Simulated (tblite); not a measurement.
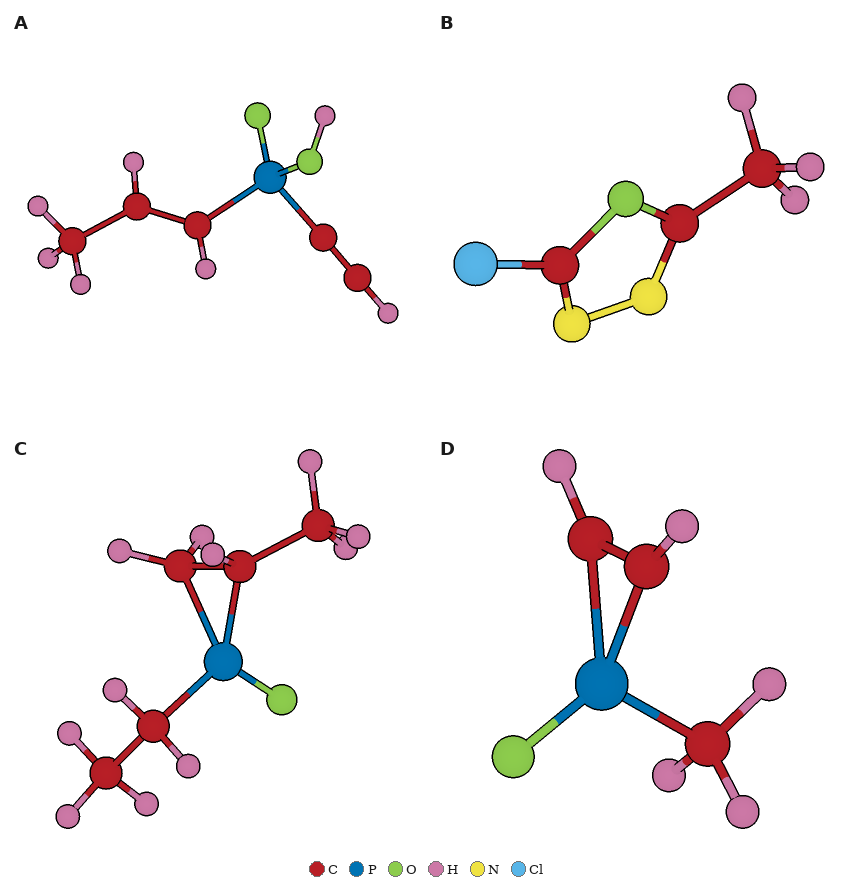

Source: calculation with tblite.

> Which panel belongs to which SMILES?
(1) C#C[P@](=O)(O)/C=C/C
(2) CP1(=O)C=C1
(3) Cc1nnc(Cl)o1
(4) CC[P@@]1(=O)C[C@@H]1C

A is (1), B is (3), C is (4), D is (2).
